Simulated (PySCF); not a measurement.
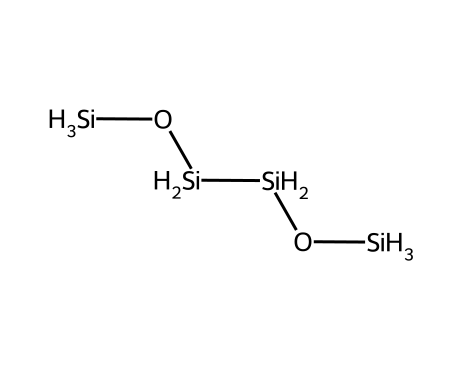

Source: calculation with PySCF.

2D structure.

Q: Transcribe the drawing into SMILES.

A: [SiH3]O[SiH2][SiH2]O[SiH3]

Q: Give the formula, hydrogens included.

A: H10O2Si4.

Q: An optimisation with PBE0-D3(BJ)/def2-SVP gave a structure of which point group?

A: C1. Other conformers may differ.

Run time: the PBE0-D3(BJ)/def2-SVP geometry optimisation behind this (16 atoms in its input) needed 2.1 min of wall time on one thread (processor not recorded).
